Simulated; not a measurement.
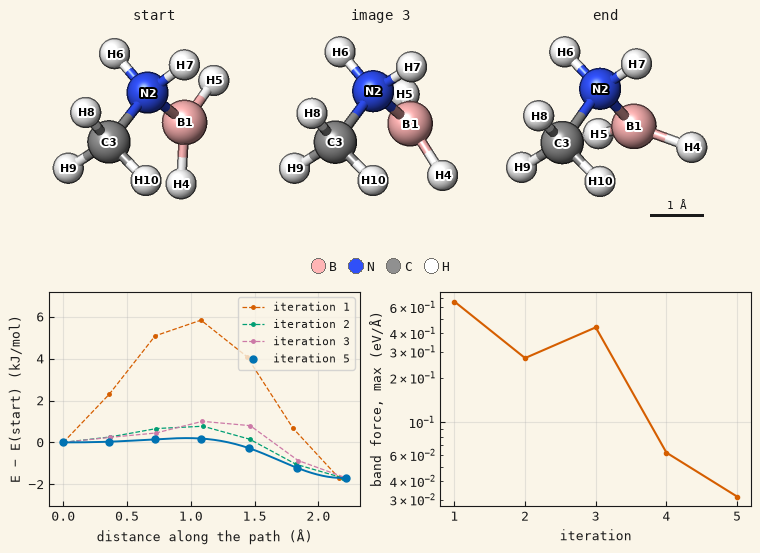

A search for the minimum-energy path of CH₇BN (charge +1) by the nudged elastic band. Images are numbered from 0 (start) to 6 (end). The plot follows the band through its iterations. A ball-and-stick model, seen from a free direction.

Theory: RKS B3LYP/def2-SVP. Settings: 5 movable images; climbing image; force threshold 0.05 eV/Å; iteration limit 60; starting path by image-dependent pair potential.

**How did the profile develop, and is the result final?**

The run is converged, with reservations. The band converged in 5 iterations. The largest component of the band force went from 0.66 to 0.031 eV/Å. The climbing image converged on the top of the path. Its vibrational analysis gives one imaginary mode (98i cm⁻¹), as a transition state must have. So low a barrier is close to what the force threshold can resolve. The first iteration put the highest image at 5.84 kJ/mol. The energy climbs by 0.19 kJ/mol to image 3 and then falls by 1.88 kJ/mol, so the end point sits at −1.69 kJ/mol.

Cost: 65 s on 1 thread of Arm Neoverse V2, on a shared host, peak memory 0.15 GiB.
